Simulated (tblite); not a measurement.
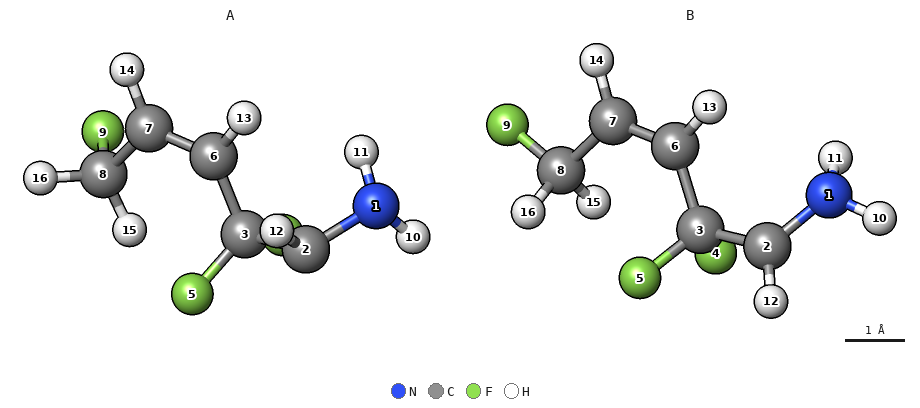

Two geometries of C5H7F3N (multiplicity 2), drawn at one scale. One is the start of a relaxation, the other its converged end. A ball-and-stick model, seen at a tilt.

All numbers below come from GFN2-xTB geometry optimisation, gas phase in tblite. 

### Which one is relaxed?

Structure B is the relaxed one. The largest move after the best rigid fit is that of H12, 1.45 Å. Largest moves by element: H 1.45 Å, F 1.06 Å, N 0.30 Å, C 0.29 Å. Among the contacts that change: C2–C3 1.552 → 1.463 Å, C3–F4 1.360 → 1.438 Å, N1–C2 1.435 → 1.381 Å, N1–H10 1.054 → 1.008 Å. Bond angles that change, for instance: C3–C2–H12 104.5° → 119.3°, F4–C3–F5 114.3° → 101.4°, C2–C3–C6 104.6° → 115.0°. Groups turn about C7–C8 by about 55°. After 97 geometry steps the energy has fallen by 1.451 eV.

Run time: the GFN2-xTB geometry optimisation behind this (16 atoms in its input) took 0.46 s of wall time on one thread of Intel Xeon 6975P-C, with a peak memory of 0.18 GiB. The host was shared with other jobs.
